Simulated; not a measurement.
# The potential across H/Mg(0001)

A slab of H/Mg(0001) between vacuum on both sides (PBE, 12 × 12 k-points in the plane). The curve is the electrostatic potential energy of an electron, averaged over planes parallel to the surface; zero is the Fermi level.

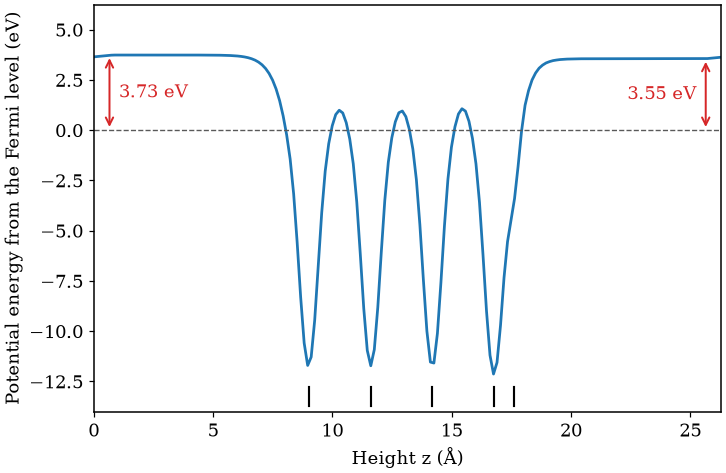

Away from the slab the potential is flat, and its height above the Fermi level is the work function: 3.55 eV on the upper face and 3.73 eV on the lower one. The difference of 0.18 eV is the step that the slab's dipole makes between its two sides. The ticks at the foot mark the five atomic layers, the adsorbate among them, 8.6 Å from the first to the last. There is one H atom to 8.9 Å² of surface. H sits on the upper face alone, in fcc hollows; whether it would rather sit elsewhere isn't told here. The lower face is bare. Near the atoms the curve depends on how their cores are smoothed; only its flat parts count here. With so few layers the work function can still change by about a tenth of an eV as the slab grows.

Values given without a source come from calculations.

The run (relaxation of atoms, PBE, Mg4H, 5 atoms, k-mesh 12×12×1, cutoff 420 eV) took 8 s on 4 threads of Arm Neoverse V1, shared host.
